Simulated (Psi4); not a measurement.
# C4H5N (3-butenenitrile): HF/def2-SVP

Aim: the vertical ionisation energy of C4H5N (3-butenenitrile) at HF/def2-SVP, from 2 runs. 

The results are computed with Psi4 1.11.

2 further runs of the same task are left out: 2 set aside as unsound or not needed.

## (1) The system as given

C4H5N: 10 atoms, total charge 0, spin state singlet. SMILES: `C=CCC#N`. The shape is that of a PBE0-D4/def2-TZVP optimisation. This is one conformer, not always the lowest.

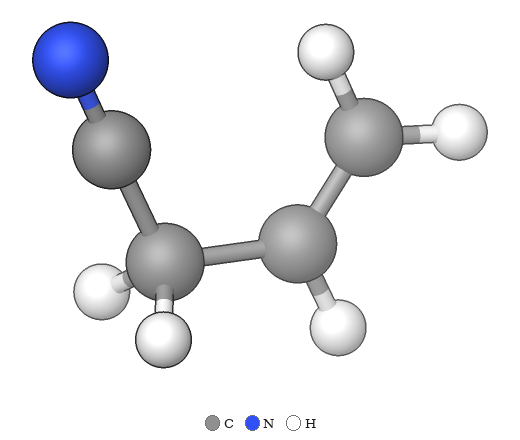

Viewed from a chosen angle; carbon grey, nitrogen blue, hydrogen white.

## (2) Energy and forces at HF/def2-SVP

calc.py reads:

```python
import psi4

psi4.set_memory(1600000000)
psi4.set_num_threads(1)
psi4.set_output_file('c4h5n.out', False)

molecule = psi4.geometry("""
C
C 1 1.322363
C 2 1.502199 1 125.59205
C 3 1.453009 2 113.86211 1 -0.12447
N 4 1.149072 2 145.53812 1 -0.21675
H 1 1.085139 2 121.75988 3 0.04997
H 1 1.082931 6 117.43059 2 -179.95096
H 2 1.086392 1 120.2627 7 -0.01261
H 3 1.096026 4 108.27866 2 -122.79223
H 3 1.096031 9 105.90373 4 115.94082
symmetry c1
""")

psi4.set_options(dict(basis='def2-SVP', puream=True, e_convergence=1e-09, d_convergence=1e-08, scf_type='pk'))

result, w = psi4.gradient("hf", return_wfn=True)
psi4.oeprop(w, "MULLIKEN_CHARGES", "DIPOLE", "LOWDIN_CHARGES", title="HF")
print('gradient / Eh bohr^-1')
print(result.np.round(6))
print(f'energy = {w.energy():.10f} Eh')
```

On the command line:

```console
$ python calc.py
```

c4h5n.out:

```text
[...]
  Running in c1 symmetry.
[...]
  Nuclear repulsion =  143.411209948302115
[...]
  Multiplicity = 1
[...]
  Nalpha       = 18
  Nbeta        = 18
[...]
    Number of basis functions: 95
[...]
   @RHF iter   1:  -208.51510027496681   -9.37343e-01   4.72321e-03 ADIIS/DIIS
[...]
   @RHF iter  14:  -208.64433282149736   -5.20117e-12   3.93137e-09 DIIS
[...]
    Orbital Energies [Eh]
    ---------------------
    Doubly Occupied:
       1A    -15.572835     2A    -11.292996     3A    -11.280516
       4A    -11.263024     5A    -11.247588     6A     -1.214500
       7A     -1.101894     8A     -0.987113     9A     -0.801393
      10A     -0.697377    11A     -0.659509    12A     -0.641125
      13A     -0.594643    14A     -0.555568    15A     -0.528046
      16A     -0.468014    17A     -0.467803    18A     -0.389315
[...]
  @RHF Final Energy:  -208.64433282149736
   => Energetics <=
    Nuclear Repulsion Energy =            143.4112099483021154
    One-Electron Energy =                -564.5845682502585987
    Two-Electron Energy =                 212.5290254804590973
    Total Energy =                       -208.6443328214973576
[...]
  -Total Gradient:
     Atom            X                  Y                   Z
    ------   -----------------  -----------------  -----------------
       1        0.000072818376    -0.000809513976    -0.002189269761
       2        0.000002503986    -0.003625865359     0.005278228248
       3       -0.000089918439    -0.007192153535    -0.012478939873
       4        0.000268650647     0.049938650169     0.028760370270
       5       -0.000198481730    -0.038116939024    -0.024093252916
       6       -0.000030693105    -0.002360990910     0.000017925608
       7       -0.000017046673     0.000645455546    -0.000184745846
       8       -0.000018335632     0.000822814999     0.001254390695
       9        0.001811809996     0.000351547906     0.001797638100
      10       -0.001801307427     0.000346994183     0.001837655475
[...]
 Multipole Moments:
 ------------------------------------------------------------------------------------
     Multipole            Electronic (a.u.)      Nuclear  (a.u.)        Total (a.u.)
 ------------------------------------------------------------------------------------
 L = 1.  Multiply by 2.5417464519 to convert [e a0] to [Debye]
 Dipole X            :         -0.0066168            0.0104711            0.0038542
 Dipole Y            :         -3.8501518            5.2059557            1.3558039
 Dipole Z            :          0.1589092            0.5811562            0.7400654
 Magnitude           :                                                    1.5446411
[...]
  Mulliken Charges: (a.u.)
   Center  Symbol    Alpha    Beta     Spin     Total
       1     C     3.01774  3.01774  0.00000 -0.03548
       2     C     3.09973  3.09973  0.00000 -0.19946
       3     C     2.91046  2.91046  0.00000  0.17908
       4     C     3.09565  3.09565  0.00000 -0.19130
       5     N     3.56718  3.56718  0.00000 -0.13436
       6     H     0.46255  0.46255  0.00000  0.07490
       7     H     0.46740  0.46740  0.00000  0.06521
       8     H     0.47023  0.47023  0.00000  0.05955
       9     H     0.45454  0.45454  0.00000  0.09092
      10     H     0.45452  0.45452  0.00000  0.09096
[...]
```

On the terminal:

```text
gradient / Eh bohr^-1
[[ 7.3000e-05 -8.1000e-04 -2.1890e-03]
 [ 3.0000e-06 -3.6260e-03  5.2780e-03]
 [-9.0000e-05 -7.1920e-03 -1.2479e-02]
 [ 2.6900e-04  4.9939e-02  2.8760e-02]
 [-1.9800e-04 -3.8117e-02 -2.4093e-02]
 [-3.1000e-05 -2.3610e-03  1.8000e-05]
 [-1.7000e-05  6.4500e-04 -1.8500e-04]
 [-1.8000e-05  8.2300e-04  1.2540e-03]
 [ 1.8120e-03  3.5200e-04  1.7980e-03]
 [-1.8010e-03  3.4700e-04  1.8380e-03]]
energy = -208.6443328215 Eh
```

It took 5.4 s on 1 thread of AMD EPYC 9R14 (Zen 4), shared host; peak memory 0.34 GiB.

## (3) The doublet cation: the energy at UHF/def2-SVP

c4h5n.py reads:

```python
import psi4

psi4.set_memory(1600000000)
psi4.set_num_threads(1)
psi4.set_output_file('output.dat', False)

m = psi4.geometry("""
1 2
C     -2.13501258    -1.30069849    -1.37269706
C     -0.62644421    -1.39216124     0.61737352
C      1.35965795     0.52666667     1.27462027
C      1.53370172     2.60253082    -0.51419448
N      1.65143166     4.23090782    -1.94585099
H     -2.03882552     0.23300323    -2.73046528
H     -3.52055977    -2.76939364    -1.70604475
H     -0.76155963    -2.95024043     1.94736277
H      0.99097238     1.31713911     3.15319701
H      3.21631386    -0.38323646     1.39612966
units au
symmetry c1
no_reorient
no_com
""")

options = {'basis': 'def2-SVP', 'reference': 'uhf', 'puream': True, 'e_convergence': 1e-09, 'd_convergence': 1e-08, 'scf_type': 'pk', 'maxiter': 100}
psi4.set_options(options)

e, wfn = psi4.energy("hf", return_wfn=True)
psi4.oeprop(wfn, "MULLIKEN_CHARGES", "DIPOLE", "WIBERG_LOWDIN_INDICES", title="HF")
print(f'hf energy: {e:.10f} Eh')
for k, v in sorted(psi4.core.scalar_variables().items()):
    print(f'{k:45s} {v:18.10f}')
```

On the command line:

```console
$ python c4h5n.py
```

output.dat (excerpt; [...] marks lines left out):

```text
[...]
  Running in c1 symmetry.
[...]
  Nuclear repulsion =  143.411191704418968
[...]
  Multiplicity = 2
[...]
  Nalpha       = 18
  Nbeta        = 17
[...]
    Number of basis functions: 95
[...]
   @UHF iter   1:  -208.15981365446638   -5.82058e-01   4.51672e-03 DIIS/ADIIS
[...]
   @UHF iter  22:  -208.30731954145574   -6.36646e-12   8.77641e-09 DIIS
[...]
   @S^2 Observed:                7.553970589E-01
[...]
  @UHF Final Energy:  -208.30731954145574
   => Energetics <=
    Nuclear Repulsion Energy =            143.4111917044189681
    One-Electron Energy =                -555.9524809182264562
    Two-Electron Energy =                 204.2339696723517477
    Total Energy =                       -208.3073195414557404
  UHF NO Occupations:
  HONO-2 :   16  A 1.9994061
  HONO-1 :   17  A 1.9990280
[...]
 Multipole Moments:
 ------------------------------------------------------------------------------------
     Multipole            Electronic (a.u.)      Nuclear  (a.u.)        Total (a.u.)
 ------------------------------------------------------------------------------------
 L = 1.  Multiply by 2.5417464519 to convert [e a0] to [Debye]
 Dipole X            :        -11.2744107           10.2377802           -1.0366305
 Dipole Y            :        -29.6603454           27.6816531           -1.9786923
 Dipole Z            :         12.2008213          -11.5301640            0.6706573
 Magnitude           :                                                    2.3322965
[...]
  Mulliken Charges: (a.u.)
   Center  Symbol    Alpha    Beta     Spin     Total
       1     C     3.20873  2.60069  0.60804  0.19058
       2     C     3.25715  2.71821  0.53894  0.02464
       3     C     2.89024  2.98524 -0.09500  0.12452
       4     C     3.14195  3.09193  0.05003 -0.23388
       5     N     3.48828  3.53200 -0.04371 -0.02028
       6     H     0.38654  0.42593 -0.03940  0.18753
       7     H     0.38694  0.43044 -0.04350  0.18263
       8     H     0.39400  0.42771 -0.03371  0.17829
       9     H     0.42311  0.39390  0.02921  0.18300
      10     H     0.42306  0.39396  0.02910  0.18297
[...]
```

On the terminal:

```text
hf energy: -208.3073195415 Eh
CURRENT ENERGY                                   -208.3073195415
CURRENT REFERENCE ENERGY                         -208.3073195415
DD SOLVATION ENERGY                                 0.0000000000
HF KINETIC ENERGY                                 207.6078605279
HF POTENTIAL ENERGY                              -415.9151800694
HF TOTAL ENERGY                                  -208.3073195415
HF VIRIAL RATIO                                     2.0033691355
NUCLEAR REPULSION ENERGY                          143.4111917044
ONE-ELECTRON ENERGY                              -555.9524809182
PCM POLARIZATION ENERGY                             0.0000000000
PE ENERGY                                           0.0000000000
SCF ITERATION ENERGY                             -208.3073195415
SCF ITERATIONS                                     22.0000000000
SCF TOTAL ENERGY                                 -208.3073195415
TWO-ELECTRON ENERGY                               204.2339696724
```

Run time: 3.9 s. Hardware: 1 thread of AMD EPYC 9R14 (Zen 4), shared host; peak memory 0.34 GiB.

## (4) Results

Level: HF/def2-SVP.

| quantity | value |
| --- | --- |
| singlet C4H5N: total energy | -208.64433 Eh |
| singlet C4H5N: dipole moment | 3.93 D |
| singlet C4H5N: HOMO energy | -10.59 eV |
| singlet C4H5N: LUMO energy | 4.14 eV |
| singlet C4H5N: HOMO–LUMO gap | 14.73 eV |
| singlet C4H5N: largest force on an atom | 2.963 eV/Å |
| doublet cation: total energy | -208.30732 Eh |
| doublet cation: HOMO energy (highest over α and β) | -17.44 eV |
| doublet cation: LUMO energy (lowest over α and β) | -7.82 eV |
| doublet cation: ⟨S²⟩ | 0.755 |
| vertical ionisation energy (to the doublet cation) | 9.171 eV |

What this shows: Removing an electron at fixed nuclei costs 9.17 eV (211 kcal/mol). The largest force (singlet C4H5N) is 2.96 eV/Å: the shape isn't a stationary point for this species at this level. −ε(HOMO) before ionisation, 10.59 eV, is 1.42 eV above this ionisation energy.
